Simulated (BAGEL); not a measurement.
# HF/def2-SVPD (density fitting with qzvpp-jkfit) run of AlHCl2O (AlCl2(OH))

What is the electronic atomisation energy of AlHCl2O (AlCl2(OH)) at HF/def2-SVPD (density fitting with qzvpp-jkfit)? 

Program for the calculation: BAGEL 1.2.2.

20 further runs of the same task are left out: 20 set aside as unsound or not needed.

### Step 1. The system as given

AlHCl2O: 5 atoms, total charge 0, spin state singlet. SMILES: `[OH][Al]([Cl])[Cl]`. The shape comes from GFN2-xTB, which is rough for such elements, and wasn't checked as a minimum.

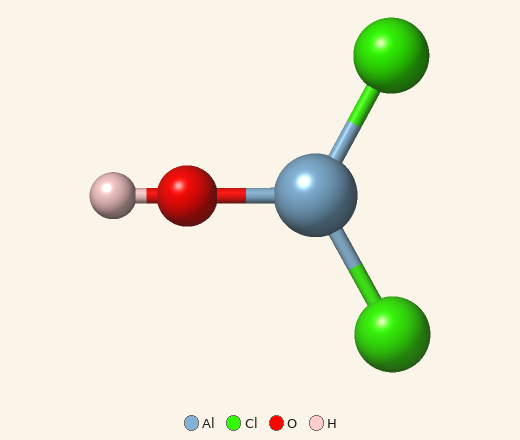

Viewed from a chosen angle; aluminium light blue, chlorine green, oxygen red, hydrogen pink.

### Step 2. The energy at HF/def2-SVPD (density fitting with qzvpp-jkfit)

File hf.json:

```json
{ "bagel" : [

{
  "title" : "molecule",
  "basis" : "def2-svpd.json",
  "df_basis" : "qzvpp-jkfit",
  "angstrom" : true,
  "geometry" : [
    { "atom" : "Al", "xyz" : [       0.230780,       0.385800,      -0.074320 ] },
    { "atom" : "Cl", "xyz" : [       2.254930,       0.306210,      -0.199310 ] },
    { "atom" : "Cl", "xyz" : [      -0.812370,       2.114450,      -0.277420 ] },
    { "atom" : "O", "xyz" : [      -0.594660,      -1.004120,       0.200170 ] },
    { "atom" : "H", "xyz" : [      -1.078680,      -1.802350,       0.350870 ] }
  ]
},

{
  "title" : "hf"
},

{
  "title" : "print",
  "file" : "orbitals.molden",
  "orbitals" : true
}

]}
```

The basis set def2-SVPD is read from a file made from the Basis Set Exchange's data (not shown).

Run with:

```sh
$ BAGEL_NUM_THREADS=1 BAGEL hf.json > hf.out
```

The program printed:

```text
* using 1 threads per process

  ===============================================================
  ===============================================================

  *** Geometry ***

  { "atom" : "Al", "xyz" : [      0.436111,      0.729056,     -0.140444 ] },
  { "atom" : "Cl", "xyz" : [      4.261200,      0.578653,     -0.376641 ] },
  { "atom" : "Cl", "xyz" : [     -1.535157,      3.995731,     -0.524248 ] },
  { "atom" : "O", "xyz" : [     -1.123745,     -1.897512,      0.378266 ] },
  { "atom" : "H", "xyz" : [     -2.038410,     -3.405948,      0.663048 ] },

  Number of auxiliary basis functions:      479

  Since a DF basis is specified, we compute 2- and 3-index integrals:
    o Being stored without compression. Storage requirement is 0.046 GB

  Number of basis functions:      109
  Number of electrons      :       56

    * METHOD: MOLECULE                             0.24

  *** RHF ***

  === Nuclear Repulsion ===
   248.9382406072

      * DIIS with orbital gradients will be used.

  === RHF iteration (def2-svpd.json) ===
      0      -1235.92851512          0.01887875           0.11
      1      -1236.06840225          0.01466601           0.10
      2      -1236.16442924          0.00108411           0.10
[... 9 lines of this table left out ...]
     12      -1236.16559147          0.00000000           0.10
    * SCF iteration converged.

    * Permanent dipole moment:
           (    0.392033,     0.646436,    -0.124691) a.u.

    * METHOD: HF                                   1.54

    * METHOD: PRINT                                0.03

  ===============================================================
```

Wall time 1.9 s (1 thread of Arm Neoverse V1, shared host); peak memory 0.15 GiB.

### Step 3. The Al atom, same level

File job.json:

```json
{ "bagel" : [

{
  "title" : "molecule",
  "basis" : "def2-svpd.json",
  "df_basis" : "qzvpp-jkfit",
  "angstrom" : true,
  "geometry" : [
    { "atom" : "Al", "xyz" : [       0.000000,       0.000000,       0.000000 ] }
  ]
},

{
  "title" : "uhf",
  "charge" : 0,
  "nopen" : 1
},

{
  "title" : "print",
  "file" : "orbitals.molden",
  "orbitals" : true
}

]}
```

The basis set def2-SVPD is read from a file made from the Basis Set Exchange's data (not shown).

Run with:

```sh
$ BAGEL_NUM_THREADS=1 BAGEL job.json > job.out
```

The program printed:

```text
* using 1 threads per process

  ===============================================================
  ===============================================================

  *** Geometry ***

  { "atom" : "Al", "xyz" : [      0.000000,      0.000000,      0.000000 ] },

  Number of auxiliary basis functions:      128

  Since a DF basis is specified, we compute 2- and 3-index integrals:
    o Being stored without compression. Storage requirement is 0.001 GB

  Number of basis functions:       24
  Number of electrons      :       13

    * METHOD: MOLECULE                             0.02

  *** Open-shell HF ***

  === Nuclear Repulsion ===
     0.0000000000

      * DIIS with orbital gradients will be used.

  === UHF iteration (def2-svpd.json) ===
      0       -241.78314768          0.00408594           0.00
      1       -241.78914944          0.00165134           0.00
      2       -241.79038710          0.00074295           0.00
      3       -241.79073759          0.00006981           0.00
      4       -241.79074217          0.00001442           0.00
      5       -241.79074252          0.00000139           0.00
      6       -241.79074254          0.00000021           0.00
      7       -241.79074254          0.00000005           0.00
      8       -241.79074254          0.00000001           0.00
    * SCF iteration converged.

    * S^2 (UHF) is 0.7674

    * Permanent dipole moment:
           (    0.000000,    -0.000000,     0.000000) a.u.

    * METHOD: UHF                                  0.03

    * METHOD: PRINT                                0.00

  ===============================================================
```

It took 0.18 s on 1 thread of Arm Neoverse V1, shared host.

### Step 4. The Cl atom at the same level

File input.json:

```json
{ "bagel" : [

{
  "title" : "molecule",
  "basis" : "def2-svpd.json",
  "df_basis" : "qzvpp-jkfit",
  "angstrom" : true,
  "geometry" : [
    { "atom" : "Cl", "xyz" : [    0.000000,    0.000000,    0.000000 ] }
  ]
},
{ "title" : "uhf", "charge" : 0, "nopen" : 1 },
{ "title" : "print", "file" : "orbitals.molden", "orbitals" : true }

]}
```

The basis set def2-SVPD is read from a file made from the Basis Set Exchange's data (not shown).

Run the same way, it converges to -459.32618 Eh (log not shown).

### Step 5. The H atom at the same level

job.json: that of step 3 with these lines changed.

```diff
@@ -8,12 +8,9 @@
   "geometry" : [
-    { "atom" : "Al", "xyz" : [       0.000000,       0.000000,       0.000000 ] }
+    { "atom" : "H", "xyz" : [    0.000000,    0.000000,    0.000000 ] }
   ]
 },
-
 {
   "title" : "uhf",
-  "charge" : 0,
   "nopen" : 1
 },
-
 {
```

The basis set def2-SVPD is read from a file made from the Basis Set Exchange's data (not shown).

Run the same way, it converges to -0.49928 Eh (log not shown).

### Step 6. The O atom

File input.json:

```json
{ "bagel": [

{
  "title": "molecule",
  "basis": "def2-svpd.json",
  "df_basis": "qzvpp-jkfit",
  "angstrom": true,
  "geometry": [
    { "atom": "O", "xyz": [       0.000000,       0.000000,       0.000000 ] }
  ]
},

{ "title": "uhf", "nopen": 2 },

{ "title": "print", "file": "orbitals.molden", "orbitals": true }

]}
```

The basis set def2-SVPD is read from a file made from the Basis Set Exchange's data (not shown).

Run the same way, it converges to -74.72419 Eh (log not shown).

### Step 7. Results

Level: HF/def2-SVPD (density fitting with qzvpp-jkfit).

| quantity | value |
| --- | --- |
| molecule: total energy | -1236.16559 Eh |
| molecule: dipole moment | 1.95 D |
| molecule: HOMO energy | -12.60 eV |
| molecule: LUMO energy | 1.02 eV |
| molecule: HOMO–LUMO gap | 13.62 eV |
| Al atom: total energy | -241.79074 Eh |
| Al atom: dipole moment | 0.00 D |
| Al atom: ⟨S²⟩ | 0.767 |
| Cl atom: total energy | -459.32618 Eh |
| Cl atom: dipole moment | 0.00 D |
| Cl atom: ⟨S²⟩ | 0.757 |
| H atom: total energy | -0.49928 Eh |
| H atom: dipole moment | 0.00 D |
| H atom: ⟨S²⟩ | 0.750 |
| O atom: total energy | -74.72419 Eh |
| O atom: dipole moment | 0.00 D |
| O atom: ⟨S²⟩ | 2.009 |
| electronic atomisation energy | 13.579 eV |

What this shows: Taking the molecule apart into free atoms costs 13.58 eV (313 kcal/mol), before zero-point energy and without spin-orbit coupling. Hartree–Fock lacks the correlation of the bonding pairs, which as a rule makes this value much too low; in minimal bases other errors can mask that.
